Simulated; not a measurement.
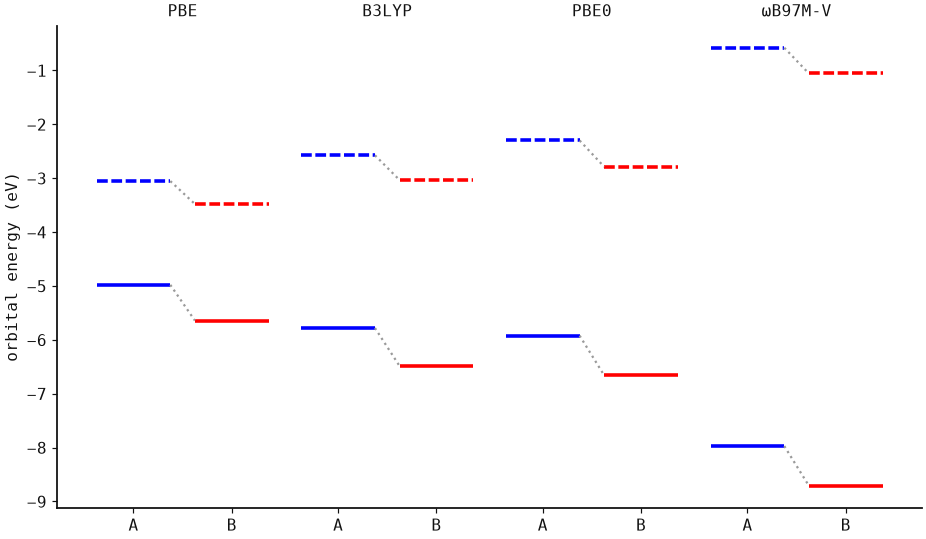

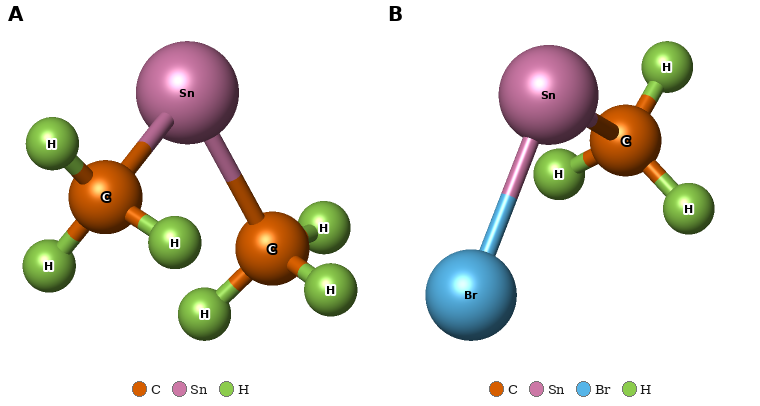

One change: A, C₂H₆Sn (SMILES [CH3][Sn][CH3]), becomes B, CH₃BrSn (SMILES [CH3][Sn][Br]). CH₃ on Sn is replaced by Br. HOMO (solid) and LUMO (dashed) computed in def2-TZVPP at PBE0-D4/def2-TZVP geometries, both minima by their frequencies, gas phase.

What does the change do to HOMO and LUMO?

PBE: the HOMO falls by 0.66 eV, the LUMO falls by 0.42 eV, and the separation goes from 1.93 to 2.16 eV. B3LYP: the HOMO falls by 0.70 eV, the LUMO falls by 0.46 eV, and the separation goes from 3.21 to 3.45 eV. PBE0: the HOMO falls by 0.74 eV, the LUMO falls by 0.49 eV, and the separation goes from 3.62 to 3.87 eV. ωB97M-V: the HOMO falls by 0.74 eV, the LUMO falls by 0.48 eV, and the separation goes from 7.39 to 7.65 eV.

Do the functionals agree on the effect?

They agree on the direction for both levels; the HOMO shift lies between −0.74 and −0.66 eV and the LUMO shift between −0.49 and −0.42 eV, while the separations themselves differ by up to 5.5 eV between functionals.

Note: core potentials past krypton; spin-orbit coupling is left out, and with Sn it can shift these values.
